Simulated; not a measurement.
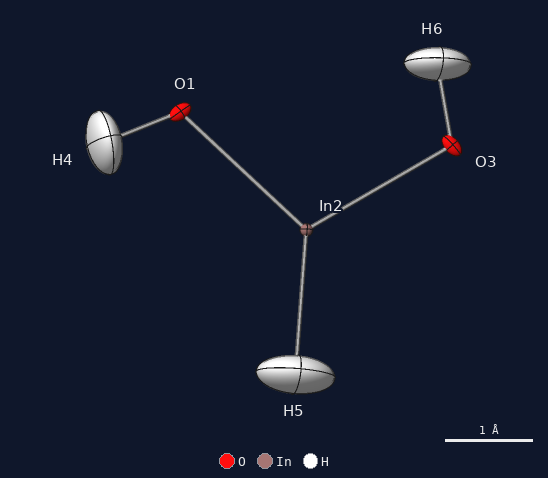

Displacement ellipsoids at the 50 % level, enlarged 1.5 times, from the internal vibrations of the free molecule (harmonic, no overall translation or rotation; no half-axis is drawn under 0.075 Å). Vibrations computed with RKS PBE0-D4/def2-TZVP, core potentials on In. Temperature: 100 K.

### Which atom has the largest mean-square displacement?

H4, with U_eq = 0.0283 Å².

### Does H4 move more along its bond or across it?

Across it: the root-mean-square amplitude is 0.089 Å along the bond and up to 0.228 Å across, since bending and torsion are softer than stretching.

List U_eq and the three principal root-mean-square amplitudes for each kind of atom.

| atom | U_eq (Å²) | rms amplitudes (Å) |
| --- | --- | --- |
| O1 | 0.0019 | 0.019, 0.039, 0.063 |
| In2 | 0.00009 | 0.004, 0.007, 0.014 |
| O3 | 0.0019 | 0.020, 0.038, 0.063 |
| H4 | 0.0283 | 0.085, 0.161, 0.228 |
| H5 | 0.0281 | 0.094, 0.192, 0.196 |
| H6 | 0.0250 | 0.081, 0.166, 0.202 |

The PBE0-D4/def2-TZVP vibrational analysis behind this (6 atoms in its input) took 1.7 min (wall time) on 2 threads (processor not recorded). Command: `dft run in.yaml --threads 2 --pin off --events-out ev --progress --plain --max-ram 32768MiB --backend cpu`. The program was a development build.
